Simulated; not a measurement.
# HfS2/HfS2 (1T multilayer): band gap by G0W0 on PBE, part 2 of 2

How far does one-shot GW move the PBE gap of HfS2/HfS2 (1T multilayer)?

PBE, then G0W0 on it, plane waves, PAW. Known limits of the many-body steps: not at the basis limit; coarse mesh for a sheet; no spin-orbit coupling.

So far. Step 3 (Bands along the symmetry lines): The gap is indirect, with the least direct gap 0.86 eV higher.

## 4. One-shot GW

G0W0 replaces the xc potential by the self-energy, built once from these orbitals. Only a window of levels is corrected, while the sums run over the empty bands that the input names. This step takes PAW set soft_1 files.

This step: G0W0 on PBE, plane waves, PAW; PAW set soft_1.

Contents of input.yaml:

```yaml
crystal:
  lattice:
    - [3.616616676, 0.0, 0.0]
    - [-1.808308338, 3.1320819172, 0.0]
    - [0.0, 0.0, 40.6]
  atoms:
    - { symbol: Hf, position: [0.0, 0.0, 0.4287755738] }
    - { symbol: S, position: [0.3333333333, 0.6666666667, 0.4645419656] }
    - { symbol: S, position: [0.6666666667, 0.3333333333, 0.3929381299] }
    - { symbol: Hf, position: [0.0, 0.0, 0.5712244262] }
    - { symbol: S, position: [0.3333333333, 0.6666666667, 0.6070618701] }
    - { symbol: S, position: [0.6666666667, 0.3333333333, 0.5354580344] }
  periodic: [true, true, false]
kpoints:
  mp_grid: { grid: [6, 6, 1] }
hamiltonian:
  xc: pbe
  pseudopotentials: { kind: paw, paw: { folder: soft_1 } }
scf:
  occupations: { method: fixed }
  convergence: { dr2_threshold: 1.0e-10 }
gw:
  n_empty_bands: 611
  ecut_chi: 70.0
  qp_bands: [v2, c2]
  qp_kpoints: band_edges
  screening: { model: contour_deformation }
```

The run is started by

```
dft run input.yaml --threads 3 --pin off --max-ram 92160MiB --backend cuda --events-out ev --progress --plain --runs-dir out --devices 1 --max-vram 13GiB
```

Numbers of over 12 decimals in the logs are rounded to 6 here.

What it wrote:

```text
GPUs: using 1 of 1 available (devices: 1).
[...]
GPU FFT provider: cuFFT
GPU libraries: cuBLAS 13.8.2, cuFFT 12.4.0, cuSOLVER 12.3.4
Crystal: 6 atoms, lattice volume = 459.898 Å³
Basis set: ecut = 420 eV, 8871 PW (Γ)
Bands: 46, of which v1, the nominal top of the filled ones, is band 38 counted from 1 (37 counted from 0)
Symmetry: 12 space group operations
[...]
k-points: 7 of 36
[...]
GPU buffer pool allocated for 180000 grid points (all kernels)
[...]
SCF iter   1: F=—  HF=-35063.762370 eV  |F-HF|=—  |Δ(HF+E_count)|=         —  Δρ=2.84e-2  dr2=5.95e0  ethr=3.10e-3  ⟨swp⟩=7.0  Hψ=1566  notcnv=0  defer=39
[...]
SCF iter  14: F=-35062.012416 eV  HF=-35062.012416 eV  |F-HF|=4.87e-10  |Δ(HF+E_count)|=  6.55e-11  Δρ=5.13e-8  dr2=1.21e-11  ethr=1.00e-12  ⟨swp⟩=3.6  Hψ=871  notcnv=0
SCF 1 converged in 14 iterations: F = -35062.012416 eV  dr2 = 1.21e-11
[...]
the band table was solved once the SCF had ended and its energy, with any forces and stress, was formed, with the checks that follow a solve (1826 applications of the Hamiltonian). They found nothing against the state; the energy, forces and stress were not computed again (output.eigenvalues in the input reference)
[...]
G₀W₀ screening: q 1/7
[... further progress lines ...]
SCF converged after 14 iterations
Free energy (F): -35062.012416 eV
[...]
Internal energy: -35062.012416 eV  (E = F + TS)
E sigma→0 (E₀):  -35062.012416 eV
Fermi energy:    -6.320521 eV
[...]
--- Band table (eV; the first three rows and the last of 7) ---
  k-point 0: bands = [... 34 lower, -6.4059, -6.4059, -6.3205, -6.3205, -4.3107, -4.3107, -4.2834, -4.2834, ... 4 higher]
  k-point 1: bands = [... 34 lower, -7.0803, -7.0085, -6.8931, -6.5506, -4.4491, -4.4261, -3.5250, -3.5141, ... 4 higher]
  k-point 2: bands = [... 34 lower, -7.5051, -7.4747, -7.3372, -7.0428, -4.9864, -4.9189, -2.6256, -2.5731, ... 4 higher]
  k-point 6: bands = [... 34 lower, -8.3465, -8.1517, -8.1517, -8.0209, -3.5916, -3.4826, -2.8496, -2.8496, ... 4 higher]
--- G₀W₀: contour deformation, 7 samples at zero and on the imaginary axis and 1 off it, 36 q-points, 611 empty bands' worth ---
  eigenvalues of the whole cell's RPA ε∞ on this k-mesh (on a slab, of 1 + 4πα/V) = 1.2270, 4.0996, 4.0996; static W/v taken at q = 0 is 0.415667
  bands read: the sum over 649 bands ends inside a degenerate multiplet in 1 slot, whose members it reads at an even weight; the widest, k=6: bands 649 to 650 (counted from 1) at 1/2 each
  gw.qp_kpoints: band_edges: 4 of 7 stored k-points solved, in 1 pass; an edge of the gap read off the rows below is read off those points alone
    valence top: of the k-points left out ik 4 came nearest to being solved in a further pass, in band 38 (counted from 1, as in the quasiparticle table): it holds the edge there only if its correction is more favourable than any solved in that band by at least 0.575 eV; those differ by 0.103 eV
    conduction bottom: of the k-points left out ik 5 came nearest to being solved in a further pass, in band 39 (counted from 1, as in the quasiparticle table): it holds the edge there only if its correction is more favourable than any solved in that band by at least 0.885 eV; those differ by 0.126 eV
    ik  band        ε_KS         Σx   Σc(E_QP)       V_xc       Z   E_QP_lin       E_QP  E_QP is
     0    37     -6.3205   -18.6552     1.8642   -16.3849  0.7359    -6.7310    -6.7267  root
     0    38     -6.3205   -18.6552     1.8642   -16.3849  0.7359    -6.7310    -6.7267  root
     0    39     -4.3107   -10.7408    -4.4539   -15.8693  0.7401    -3.6208    -3.6361  root
     0    40     -4.3107   -10.7408    -4.4539   -15.8693  0.7401    -3.6208    -3.6361  root
     1    37     -6.8931   -18.1711     1.8217   -15.9265  0.7318    -7.3211    -7.3160  root
     1    38     -6.5506   -18.1255     2.0414   -15.6517  0.7276    -6.9884    -6.9830  root
     1    39     -4.4491   -10.4582    -4.2105   -15.2927  0.7420    -3.8127    -3.8252  root
     1    40     -4.4261   -10.4575    -4.2434   -15.3287  0.7407    -3.7854    -3.7984  root
     2    37     -7.3372   -18.4048     2.1779   -15.7398  0.7266    -7.8323    -7.8243  root
     2    38     -7.0428   -18.1673     2.2200   -15.4885  0.7212    -7.5085    -7.5015  root
     2    39     -4.9864   -10.0675    -3.9213   -14.5548  0.7462    -4.4114    -4.4205  root
     2    40     -4.9189   -10.2427    -3.8739   -14.6908  0.7448    -4.3352    -4.3447  root
     3    37     -7.3695   -18.1399     2.3544   -15.2918  0.7175    -7.8720    -7.8631  root
     3    38     -7.3365   -18.6633     2.3376   -15.8162  0.7264    -7.8546    -7.8460  root
     3    39     -5.1812   -10.2197    -3.7382   -14.5062  0.7460    -4.6248    -4.6330  root
     3    40     -5.1078   -10.3718    -3.7041   -14.6338  0.7448    -4.5412    -4.5498  root
```

It took 36 s on 1 × NVIDIA H100 80GB HBM3 (shared by 6 runs) with 3 threads of AMD EPYC 7R13 (Zen 3), shared host; peak memory 2.4 GiB.

Numbers from this step:

```
bands summed                                 : 649
plane waves in the screening matrix          : 661
q-points in the mesh                         : 36
G0W0 gap on the mesh                         : 2.094 eV
k of the valence top                         : 0, 0, 0
k of the conduction bottom                   : 0, -0.5, 0
starting gap on the mesh                     : 1.139 eV
Z at the valence top                         : 0.7359
Z at the conduction bottom                   : 0.7460
least direct G0W0 gap on the computed points : 3.081 eV
```

The gap on the mesh goes from 1.14 eV to 2.09 eV, a correction of +0.95 eV. Between the two edge states, bare exchange in place of the xc potential would open the gap by 6.56 eV, and correlation takes back 5.60 eV.

Limits: finite bands, cutoff and mesh; coarse mesh for a sheet; no spin-orbit coupling. v1 is the top filled band, c1 the lowest empty one. Levels before and after the correction, in eV, zero at the valence-band top of each column:

```
           conduction bottom  valence top
Kohn-Sham               1.14         0.00
     G0W0               2.09         0.00
```

|  | level | occupation | energy (eV) |
| --- | --- | --- | --- |
| Kohn-Sham | Γ v2-v1 | 2 | 0.000 |
| Kohn-Sham | Γ c1-c2 | 0 | 2.010 |
| Kohn-Sham | (0 -0.5 0) v2 | 2 | -1.049 |
| Kohn-Sham | (0 -0.5 0) v1 | 2 | -1.016 |
| Kohn-Sham | (0 -0.5 0) c1 | 0 | 1.139 |
| Kohn-Sham | (0 -0.5 0) c2 | 0 | 1.213 |
| G0W0 | Γ v2-v1 | 2 | 0.000 |
| G0W0 | Γ c1-c2 | 0 | 3.091 |
| G0W0 | (0 -0.5 0) v2 | 2 | -1.136 |
| G0W0 | (0 -0.5 0) v1 | 2 | -1.119 |
| G0W0 | (0 -0.5 0) c1 | 0 | 2.094 |
| G0W0 | (0 -0.5 0) c2 | 0 | 2.177 |

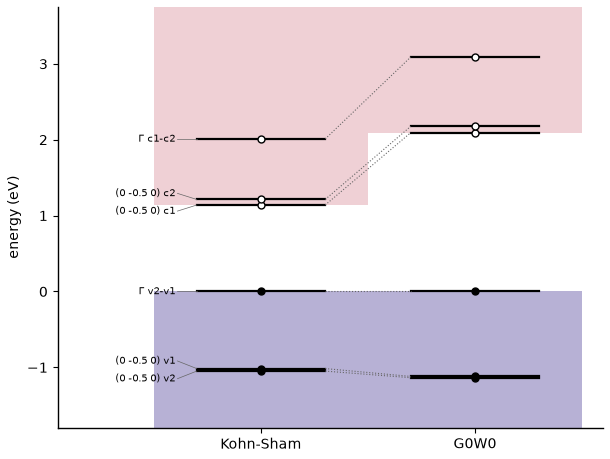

Levels before and after the correction. Shaded: valence and conduction bands. Filled marks are occupied levels, open marks empty ones.

How the two edges are built up, in eV (the quasiparticle level is the starting level plus Σx plus Σc less Vxc):

```
 run               edge  start      Σx     Σc     Vxc     Z     QP
G0W0        valence top  -6.32  -18.66   1.86  -16.38  0.74  -6.73
G0W0  conduction bottom  -5.18  -10.22  -3.74  -14.51  0.75  -4.63
```

## 5. What spin-orbit coupling does to the gap

Spin-orbit coupling can split or shift the edges; a non-collinear run measures by how much.

This step: DFT, PBE with spin-orbit coupling, plane waves, PAW; PAW set soft_1.

Edit input.yaml of step 4 so:

```diff
@@ -15,13 +15,25 @@
   mp_grid: { grid: [6, 6, 1] }
+  band_path:
+    path:
+      - [0.0, 0.0, 0.0]
+      - [0.5, 0.0, 0.0]
+      - [0.3333333333, 0.3333333333, 0.0]
+      - [0.25, 0.0, 0.0]
+    npoints: 1
 hamiltonian:
   xc: pbe
-  pseudopotentials: { kind: paw, paw: { folder: soft_1 } }
+  pseudopotentials: { kind: paw_fr, paw: { folder: soft_1 } }
 scf:
-  occupations: { method: fixed }
-  convergence: { dr2_threshold: 1.0e-10 }
-gw:
-  n_empty_bands: 611
-  ecut_chi: 70.0
-  qp_bands: [v2, c2]
-  qp_kpoints: band_edges
-  screening: { model: contour_deformation }
+  occupations: { method: fermi_dirac, width: 0.02 }
+  n_extra_bands: 12
+magnetization:
+  noncollinear: true
+  spin_orbit: true
+output:
+  eigenvalues: true
+  forces: true
+  stress: true
+  write_density: true
+  write_potential: true
+  elf: true
+  volumetric_format: npy
```

What it wrote:

```text
[...]
GPUs: using 1 of 1 available (devices: 1).
[...]
non-collinear run that drives no moment, with spin-orbit: no starting moment large enough to seed its density (crystal.atoms[].spin), no starting occupations that ask for one, no magnetisation constraint and no magnetic field, so the semilocal B_xc is pinned to zero
[...]
GPU FFT provider: cuFFT
GPU libraries: cuBLAS 13.8.2, cuFFT 12.4.0, cuSOLVER 12.3.4
Crystal: 6 atoms, lattice volume = 459.898 Å³
Basis set: ecut = 420 eV, 8871 PW (Γ), exchange–correlation on 50×50×576 points (8 copies of the dense FFT grid, shifted against one another)
Bands: 88, of which v1, the nominal top of the filled ones, is band 76 counted from 1 (75 counted from 0)
Symmetry: 12 space group operations + 12 with time reversal
[...]
k-points: 7 of 36
Projection manifold: j_resolved (fully-relativistic pseudo-atomic orbitals)
[...]
GPU buffer pool allocated for 180000 grid points (all kernels)
[...]
SCF iter   1: F=—  HF=-35101.047589 eV  |F-HF|=—  |Δ(HF+E_count)|=         —  Δρ=2.85e-2  dr2=5.94e0  dr2_m=0.00e0 (ungated)  ethr=3.10e-3  |M|=0.00e0 ∫|m|=0.00e0 μB  |m|>n=0.0e0 m-floor=0.0e0 τ_xc=0.0e0  β_m=0.30  ⟨swp⟩=12.0  Hψ=2116  notcnv=0
[...]
spin=Noncollinear: Resta preconditioning applied to the charge; magnetization (m_x, m_y, m_z) channels mix plain (no charge-response kernel on spin).
[...]
Absolute magnetization: 0.0000 μB (∫|m|)
  site 0: m = (+0.0000, +0.0000, +0.0000) μB, |m| = 0.0000 μB  (R = 1.05 Å)
  site 1: m = (+0.0000, +0.0000, +0.0000) μB, |m| = 0.0000 μB  (R = 1.05 Å)
  site 2: m = (+0.0000, +0.0000, +0.0000) μB, |m| = 0.0000 μB  (R = 1.05 Å)
  site 3: m = (+0.0000, +0.0000, +0.0000) μB, |m| = 0.0000 μB  (R = 1.05 Å)
  site 4: m = (+0.0000, +0.0000, +0.0000) μB, |m| = 0.0000 μB  (R = 1.05 Å)
  site 5: m = (+0.0000, +0.0000, +0.0000) μB, |m| = 0.0000 μB  (R = 1.05 Å)
Free energy (F): -35099.322046 eV
[...]
Internal energy: -35099.322046 eV  (E = F + TS)
E sigma→0 (E₀):  -35099.322046 eV
Fermi energy:    -5.724880 eV
[...]
--- Forces (eV/Å), atoms counted from 1 ---
  atom   1  Hf    -0.00000000    -0.00000000    -0.07549407
  atom   2  S      0.00000000    -0.00000000    -0.04133540
  atom   3  S     -0.00000000     0.00000000    -0.07362257
  atom   4  Hf     0.00000000     0.00000000     0.07549407
  atom   5  S      0.00000000    -0.00000000     0.07362257
  atom   6  S      0.00000000     0.00000000     0.04133540
  max |Σ_I F_I| component: 2.89e-19 eV/Å
--- 2D stress c σ (N/m, compression-positive) ---
        2.367749       0.000000       0.000000
       -0.000000       2.367749       0.000000
        0.000000       0.000000       0.000000
  P = ½ c Tr σ = 2.3677 N/m
--- Band table (eV; the first three rows and the last of 7) ---
  k-point 0: bands = [... 72 lower, -6.3398, -6.3398, -6.2521, -6.2521, -4.3247, -4.3247, -4.3115, -4.3115, ... 8 higher]
  k-point 1: bands = [... 72 lower, -6.8917, -6.8917, -6.5406, -6.5406, -4.4466, -4.4466, -4.4244, -4.4244, ... 8 higher]
  k-point 2: bands = [... 72 lower, -7.3527, -7.3527, -7.0206, -7.0206, -4.9801, -4.9801, -4.9131, -4.9131, ... 8 higher]
  k-point 6: bands = [... 72 lower, -8.1469, -8.1469, -8.0003, -8.0003, -3.5945, -3.5945, -3.4910, -3.4910, ... 8 higher]
[key lines of the parts left out:]
SCF converged after 10 iterations
Magnetization: |M| = 0.0000 μB,  M = (+0.0000, +0.0000, +0.0000) μB
```

Elapsed: 12 s, on 1 × NVIDIA H100 80GB HBM3 (shared by 6 runs) with 3 threads; peak memory 1.4 GiB; 13 s of CPU time.

Numbers from this step:

| Quantity | Value |
| --- | --- |
| gap | 1.077 eV |
| valence top at | Γ |
| conduction bottom at | M |
| least direct gap | 1.927 eV |
| cell height | 40.60 Å |
| thickness between outer atoms | 8.693 Å |
| ionisation potential (top face) | 6.252 eV |
| electron affinity (top face) | 5.175 eV |

The gap stands −0.06 eV against PBE.

With spin-orbit coupling the PBE gap goes from 1.139 eV to 1.077 eV, a change of −0.063 eV, read at the same corners and edge points and on the mesh. Added to the G0W0 gap, 2.094 eV, it gives 2.031 eV.

## 6. Outcome

```
PBE gap                    : 1.14 eV, indirect
G0W0 gap on the mesh       : 2.09 eV, from k = Γ to k = (0.000, -0.500, 0.000)
with the spin-orbit change : 2.03 eV
GW settings                : 6×6×1 mesh, 611 empty bands, screening to 70 eV, PAW set soft_1 files
known limits               : not at the basis limit; coarse mesh for a sheet
```

**Reading.** The correction moves the gap on the mesh from 1.14 eV to 2.09 eV (+0.95 eV): the valence edge shifts by −0.41 eV and the conduction edge by +0.55 eV on the run's own scale; in a sheet such absolute shifts are far from their band limit. Z is 0.74 and 0.75 at the edges, as usual for well-defined quasiparticles. The GW step took 36 s, about 5.7 times the 6.2 s of the PBE step. The run is at finite bands, cutoff and mesh; with a second rung (282 bands and 38 eV gave 2.02 eV, 649 bands and 70 eV 2.09 eV), a line in one over the bands estimates the limit at 2.15 eV on this mesh. The mesh in the plane is coarse for a sheet; gap and any exciton binding can still move on denser ones.

[Paths, hosts, dates, memory and timing lines, banners, echoed tables and standing remarks are left out of the program output.]

[Logs are printed without paths, hosts, clocks, repeated set-up lines and the standing remarks that a program may print on its own settings, such as how far it seeks lower states.]

[Runs of the session that timed out or met a known fault of the program may be left out.]

[Cells called generated may have been cut or substituted from an entry of the Crystallography Open Database or the Materials Project.]

[Hosts, paths, dates, database ids (printed as entryN), source tags and the programs' standing remarks are cut or masked in the printed files.]
